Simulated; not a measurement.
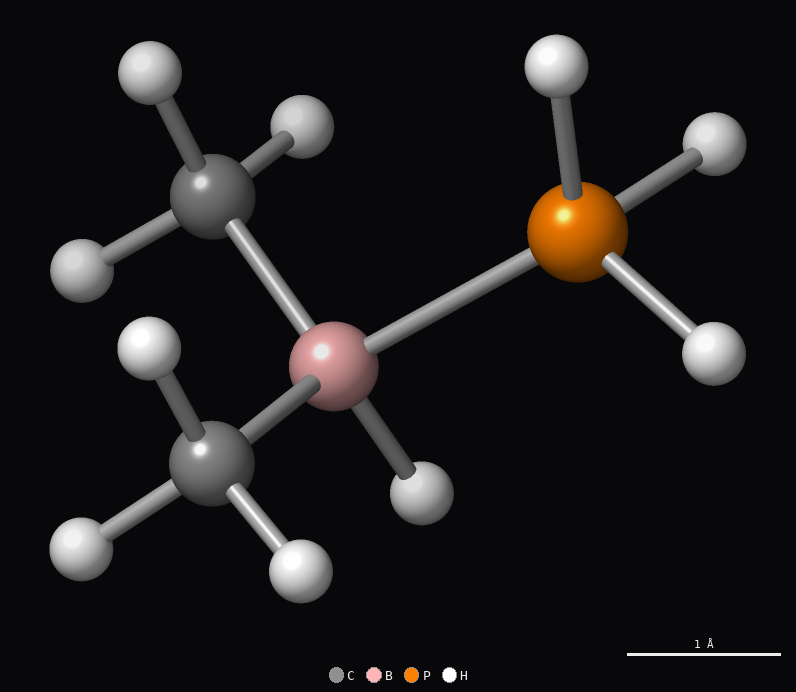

The structure as it stands in the input.

Input:

```yaml
crystal:
  periodic: [false, false, false]
  atoms:
    - {symbol: C, position_ang: [-0.860453, 0.941467, -1.016283]}
    - {symbol: B, position_ang: [-0.392944, 0.169021, 0.322107]}
    - {symbol: C, position_ang: [0.839564, 0.826715, 1.131208]}
    - {symbol: P, position_ang: [0.180400, -1.628693, -0.229048]}
    - {symbol: H, position_ang: [-1.656932, 0.440688, -1.576562]}
    - {symbol: H, position_ang: [-1.256430, 1.920827, -0.726026]}
    - {symbol: H, position_ang: [-0.037226, 1.136199, -1.713675]}
    - {symbol: H, position_ang: [-1.322896, -0.173257, 1.039948]}
    - {symbol: H, position_ang: [1.717354, 1.017773, 0.502759]}
    - {symbol: H, position_ang: [1.173963, 0.249581, 1.999626]}
    - {symbol: H, position_ang: [0.516950, 1.801128, 1.514144]}
    - {symbol: H, position_ang: [0.575367, -2.520005, 0.788009]}
    - {symbol: H, position_ang: [1.275884, -1.781521, -1.107679]}
    - {symbol: H, position_ang: [-0.765500, -2.428924, -0.899626]}
basis:
  gaussian: {orbitals: "6-31G*"}
hamiltonian: {xc: {name: PBE}, dispersion: d3bj}
md: {timestep: 1 fs, n_steps: 30, ensemble: nvt_nose_hoover, temperature: 300, initial_velocities: maxwell_boltzmann, seed: 834}
```

It was started with:

```sh
dft run in.yaml --threads 4 --pin off --events-out ev --progress --plain --max-ram 10444MiB
```

Output (its end):

```
mean field -12192.05657383 eV, -448.0498150156 hartree, gradient 1.2e-5 eV, S^2 0.000000; 1 other end points of the search recorded, 0 dependent functions left out
the calculation of the forces begins
reference -12192.05660390 eV, -448.0498161207 hartree; 21, 21 occupied and 63, 63 virtual orbitals, 1141 factors
md step    30: t =    30.00 fs  T =   151.2 K  F+E_penalty+E_count = -12192.35210529 eV  E_kin = 0.234588 eV  conserved = -12192.12726396 eV  (28 SCF iters, 3 dispersion substeps)
Total energy: -12192.35213536 eV, -448.0606767015 hartree
Atom 0 at    -0.891851     1.013068    -1.025521 Å, force     0.791043    -1.141409    -0.227963 eV/Å
Atom 1 at    -0.412223     0.167821     0.308963 Å, force    -0.083032     0.467509    -0.197178 eV/Å
Atom 2 at     0.828543     0.834690     1.152246 Å, force     1.086683    -1.286073    -1.768845 eV/Å
Atom 3 at     0.199211    -1.664851    -0.232359 Å, force    -1.877835     1.336577    -0.973941 eV/Å
Atom 4 at    -1.724295     0.538470    -1.608030 Å, force     0.306629     0.431084     0.288394 eV/Å
Atom 5 at    -1.131905     2.037625    -0.752331 Å, force    -0.499730     0.417553     0.247116 eV/Å
Atom 6 at    -0.014737     1.130811    -1.706551 Å, force    -0.276882    -0.115311    -0.058344 eV/Å
Atom 7 at    -1.336984    -0.161683     1.049961 Å, force    -0.018735    -0.102683    -0.006303 eV/Å
Atom 8 at     1.822382     0.876815     0.593211 Å, force    -0.899585     0.296085     0.131633 eV/Å
Atom 9 at     1.104891     0.276074     2.029011 Å, force    -0.067512    -0.402506     1.084413 eV/Å
Atom 10 at     0.553182     1.828451     1.426971 Å, force    -0.227484     1.189232     0.386573 eV/Å
Atom 11 at     0.759861    -2.311234     0.815974 Å, force     0.740178    -1.109312     1.133344 eV/Å
Atom 12 at     1.166119    -1.794916    -1.244968 Å, force     0.309556    -0.261362    -0.238859 eV/Å
Atom 13 at    -0.843806    -2.582186    -0.680245 Å, force     0.716706     0.280616     0.199960 eV/Å
Dipole moment:     0.266510    -0.709810    -0.192502 e Å
```

Self-consistency was reached.

A run of the calculation behind this (14 atoms in its input) took 31 s of wall time on 4 threads of Arm Neoverse V1. The host was shared, and the program was a development build.
